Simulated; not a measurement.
Input

```
crystal:
  lattice:
    - [5.1641038243, 0.0, 0.0]
    - [0.0, 5.1641038243, 0.0]
    - [0.0, 0.0, 2.6436805253]
  atoms:
    - { symbol: Co, position: [0.0, 0.0, 0.0] }
    - { symbol: Si, position: [0.7315669149, 0.7315669149, 0.5] }
    - { symbol: Si, position: [0.2684330851, 0.2684330851, 0.5] }
    - { symbol: Si, position: [0.2684330851, 0.7315669149, 0.5] }
    - { symbol: Si, position: [0.7315669149, 0.2684330851, 0.5] }
basis:
  ecutwfc: 500
kpoints:
  mp_grid: { grid: [8, 8, 14] }
  band_path:
    path:
      - [[0.0, 0.0, 0.0], [0.0, 0.5, 0.0], [0.5, 0.5, 0.0], [0.0, 0.0, 0.0], [0.0, 0.0, 0.5], [0.0, 0.5, 0.5], [0.5, 0.5, 0.5], [0.0, 0.0, 0.5]]
      - [[0.0, 0.5, 0.0], [0.0, 0.5, 0.5]]
      - [[0.5, 0.5, 0.0], [0.5, 0.5, 0.5]]
    npoints: 14
hamiltonian:
  xc: r2scan
scf:
  occupations: { method: gaussian, width: 0.1 }
  n_extra_bands: 12
output:
  forces: true
  stress: true
  eigenvalues: true
  populations: true
  dos: { projected: true, de: 0.02, nscf_kmesh: { grid: [10, 10, 17] } }
  bader: true
  write_density: true
  write_potential: true
  elf: true
  volumetric_format: npy
```

Launched as:

```sh
dft run input.yaml --threads 1 --pin off --max-ram 2560MiB --backend cpu --events-out ev --progress --plain --runs-dir out
```

Below, planes, directions and counts refer to the conventional cell (a = 5.16 Å, b = 5.16 Å, c = 2.64 Å, α = 90.00°, β = 90.00°, γ = 90.00°).

Space group P4/mmm; a structure generated by program, which may or may not match a known phase; computed pressure about −3 GPa in this cell; computed without spin polarisation.

These are results of DFT r2SCAN, scalar-relativistic, plane waves, PAW, not measurements.

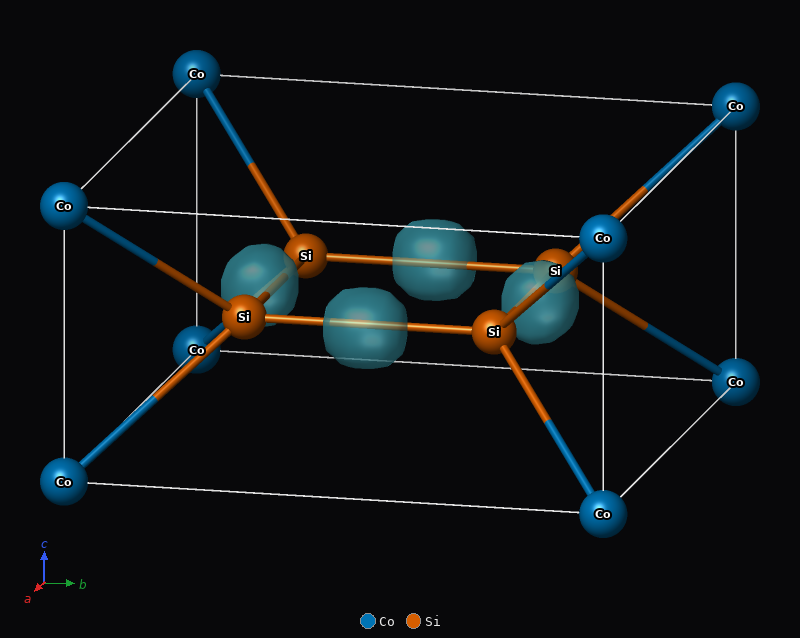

CoSi4. Isosurface of the ELF at 0.9 (cyan), seen at an oblique angle. Core shells and regions of very low density are left out. Sticks mark near contacts.

In a PAW calculation such maps are meaningful between the atoms, not at the nuclei.

Where are the electrons localised?

Answer. The ELF exceeds this value in four regions between bonded Si–Si atoms, counted in one cell of 5 atoms. Any copies at cell faces, edges or corners count once.

Values along some short contacts:
Co–Si (2.36 Å): the ELF peaks at about 0.70 in the valence shell of Si, 0.9 Å from its nucleus, and is about 0.50 at the midpoint. Si–Si (2.39 Å): the ELF peaks at about 0.95 between the atoms.

What Bader charges does the calculation give?

Answer. Electrons move from Si towards Co. Bader charges: Co −0.58 and Si +0.14 e.

The r2SCAN single point behind this (5 atoms in its input) took 3 min (wall time) on one thread of Arm Neoverse N1, with a peak memory of 0.66 GiB. The host was shared, so the time is rough. The program was a development build.
